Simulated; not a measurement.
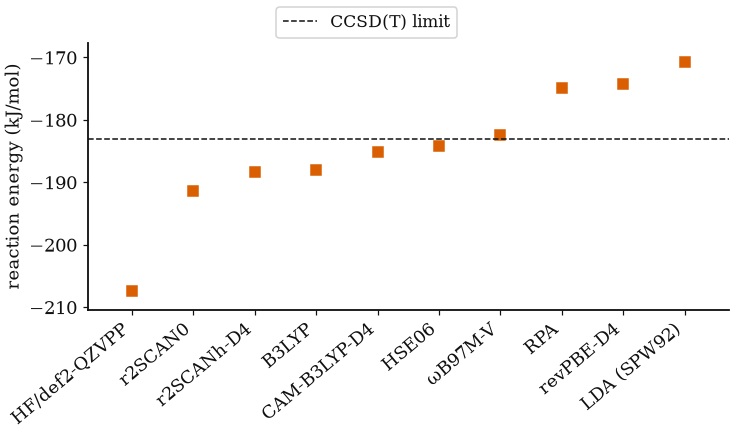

Electronic reaction energy of C₂H₉AlN₂ (C[CH2][Al]([NH2])[NH2]) + HCl (Cl) → AlN₂H₄Cl ([NH2][Al]([NH2])[Cl]) + C₂H₆ (CC) (SMILES in brackets) at several levels (functionals in def2-TZVPP unless a basis is named), isolated molecules at PBE0-D4 triple-zeta geometries, minima by their frequencies, no zero-point or thermal terms. The line is frozen-core CCSD(T) at the basis limit (MP2 extrapolated from triple and quadruple zeta, plus CCSD(T) less MP2 in a smaller set). RPA holds a correlation term that converges slowly with the basis, so part of the distance to the limit is basis error. No dispersion term is added to r2SCAN0, B3LYP and HSE06.

### Which level comes closest to the line (CCSD(T) limit), and which misses most?

Closest ωB97M-V (−182.4 kJ/mol), against −183.0 kJ/mol; farthest HF/def2-QZVPP (−207.5 kJ/mol).

### Give the values.

```tsv
level	kJ/mol	less CCSD(T) limit
HF/def2-QZVPP	−207.5	−24.5
r2SCAN0	−191.4	−8.4
r2SCANh-D4	−188.4	−5.4
B3LYP	−188.0	−5.0
CAM-B3LYP-D4	−185.2	−2.2
HSE06	−184.2	−1.2
ωB97M-V	−182.4	0.6
RPA	−175.0	8.0
revPBE-D4	−174.3	8.7
LDA (SPW92)	−170.7	12.3
CCSD(T) limit	−183.0	0.0
```

Known limits of this run: one conformer of each flexible molecule.
